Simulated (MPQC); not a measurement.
# BSiH4 (SMILES B[SiH2]) at ROPBE/cc-pVDZ

Aim: the energy difference between two shapes of BSiH4 at ROPBE/cc-pVDZ, from 2 runs. 

The results are computed with MPQC 2.3.1.

1 further run of the same task is left out (it didn't finish).

### Step 1. The system as given

The species is BSiH4 (6 atoms), meant as a doublet with charge 0. As SMILES, `B[SiH2]`. The coordinates come from a GFN2-xTB relaxation.

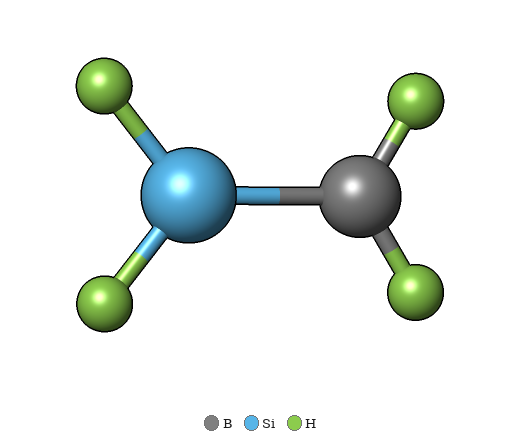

Viewed from a chosen angle; boron grey, silicon blue, hydrogen green.

### Step 2. Energy and forces at ROPBE/cc-pVDZ

File mol.in:

```
% job: BH4Si
gradient: yes
checkpoint: no
symmetry: c1
memory: 1000000000
basis: cc-pVDZ
optimize: no
molecule: (bohr)
  B  -0.00697309 -1.95998614 0.21669489
  Si 0.00837149 1.56769790 -0.17377921
  H  -1.38133311 -2.95602299 1.65596700
  H  1.35578401 -3.25998543 -0.96852243
  H  1.56492000 3.13498005 -1.86716279
  H  -1.54075040 3.47331662 1.13678365
method: RKS (xc = PBE grid = medium)
multiplicity: 2
```

On the command line:

```sh
$ mpqc mol.in > mol.out
```

Standard output:

```text
MPQC: Massively Parallel Quantum Chemistry
[...]
      HSOSSCF::init: total charge = 0
[...]
      iter     1 energy = -311.8736501085 delta = 4.48690e-01
[...]
  Integrated electron density error = 0.000047000215
  iter     1 energy = -316.3147704523 delta = 1.40752e-01
  Integrated electron density error = 0.000010305741
  iter     2 energy = -316.4470170921 delta = 2.00723e-02
[...]
  Integrated electron density error = -0.000003875126
  iter    17 energy = -316.4510131876 delta = 3.16658e-08
  Integrated electron density error = -0.000003875128
  iter    18 energy = -316.4510131876 delta = 1.57050e-08
  Integrated electron density error = -0.000003875128
  iter    19 energy = -316.4510131876 delta = 1.40052e-08
[...]
  LUMO is    13   A =  -0.059661
  total scf energy = -316.4510131876
[...]
  Integrated electron density error = -0.000003879168
  Total Gradient:
[...]
Value of the MolecularEnergy: -316.4510131876
  Gradient of the MolecularEnergy:
      1    0.0000015997
      2    0.0078301212
      3   -0.0008108048
      4    0.0000599252
      5   -0.0146096818
      6    0.0015141362
      7    0.0118776768
      8    0.0054129461
      9   -0.0121555114
     10   -0.0118430433
     11    0.0080932647
     12    0.0106583146
[...]
        symmetry = c1
[...]
        nbasis = 52
[...]
```

Wall time 20 s (1 thread of Arm Neoverse V1, shared host); peak memory 0.35 GiB.

### Step 3. The distorted shape

File run.in:

```
% RKS/cc-pVDZ
checkpoint: no
memory: 1000000000
basis: cc-pVDZ
symmetry: c1
method: RKS (xc = PBE grid = medium)
optimize: no
gradient: yes
multiplicity: 2
molecule: (bohr)
  B  0.13338821 -2.22714239 0.17727521
  Si 0.15246310 1.88511330 -0.05696957
  H  -1.43664728 -3.36367093 1.74057193
  H  1.29434145 -3.12394594 -1.18647400
  H  1.54291603 3.30956051 -1.58684460
  H  -1.70618647 3.45076085 1.14007555
```

On the command line:

```sh
$ mpqc -o run.out run.in
```

Standard output:

```text
MPQC: Massively Parallel Quantum Chemistry
[...]
      HSOSSCF::init: total charge = 0
[...]
      iter     1 energy = -311.8140671091 delta = 4.49963e-01
[...]
  Integrated electron density error = -0.000342213619
  iter     1 energy = -316.2553161230 delta = 1.41308e-01
  Integrated electron density error = 0.000000183159
  iter     2 energy = -316.4037609655 delta = 2.20330e-02
[...]
  Integrated electron density error = 0.000007296060
  iter    20 energy = -316.4109954404 delta = 4.06987e-08
  Integrated electron density error = 0.000007296050
  iter    21 energy = -316.4109954404 delta = 2.17858e-08
  Integrated electron density error = 0.000007296044
  iter    22 energy = -316.4109954404 delta = 1.38368e-08
[...]
  LUMO is    13   A =  -0.078850
  total scf energy = -316.4109954404
[...]
  Integrated electron density error = 0.000007293703
  Total Gradient:
[...]
Value of the MolecularEnergy: -316.4109954404
  Gradient of the MolecularEnergy:
      1    0.0823810786
      2   -0.0746508955
      3   -0.0813936885
      4    0.0332061068
      5    0.1049083844
      6   -0.0446482238
      7   -0.0245945599
      8   -0.0184058982
      9    0.0221469467
     10   -0.0603120924
     11    0.0487555546
     12    0.0650859504
[...]
        symmetry = c1
[...]
        nbasis = 52
[...]
```

Wall time 22 s (1 thread of Arm Neoverse V1, shared host); peak memory 0.35 GiB.

### Step 4. Outcome

At ROPBE/cc-pVDZ:

| quantity | value |
| --- | --- |
| first shape: total energy | -316.45101 Eh |
| first shape: largest force on an atom | 0.919 eV/Å |
| distorted shape: total energy | -316.41100 Eh |
| distorted shape: largest force on an atom | 7.085 eV/Å |
| energy change with the atoms displaced | 1.089 eV |

With the atoms displaced the energy rises by 1.09 eV (25 kcal/mol). The first shape isn't relaxed at this level, so the change isn't measured from a minimum. The largest force (first shape) is 0.92 eV/Å: the shape isn't a stationary point for this species at this level.
